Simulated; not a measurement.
# Electron bands of In₂Se₂ monolayer in an electric field

In₂Se₂ monolayer, a = 3.950 Å in the plane. Calculated with the PBEsol functional (a plane-wave cutoff of 420 eV and 12 × 12 × 1 k-points). The field stands at right angles to the layer. Each panel has its zero at its own valence-band top.

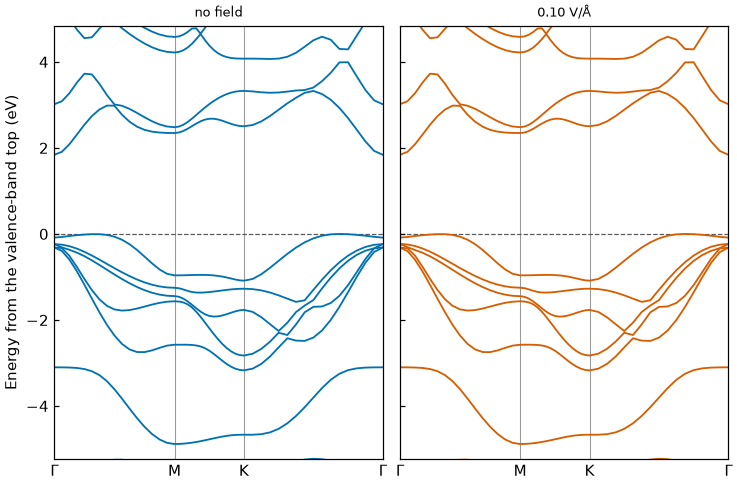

| field | gap on the path (eV) | smallest vertical gap (eV) | valence top | conduction bottom |
| --- | --- | --- | --- | --- |
| no field | 1.84 | 1.93 | between Γ and K (about 31 % of the way from Γ) | Γ |
| 0.10 V/Å | 1.84 | 1.93 | between Γ and K (about 31 % of the way from Γ) | Γ |

The gap on this path changes by less than 0.01 eV. Gaps from PBEsol tend to fall short of measured ones, often by a third or more. Spin–orbit coupling is left out.

Wall times of the underlying runs (PBEsol-D3(BJ), InSe, 4 atoms, k-mesh 12×12×1, cutoff 420 eV), all on 4 threads of Arm Neoverse V2, shared host:

| run | wall time |
| --- | --- |
| SCF, bands and DOS | 17 s |
| SCF and bands | 11 s |
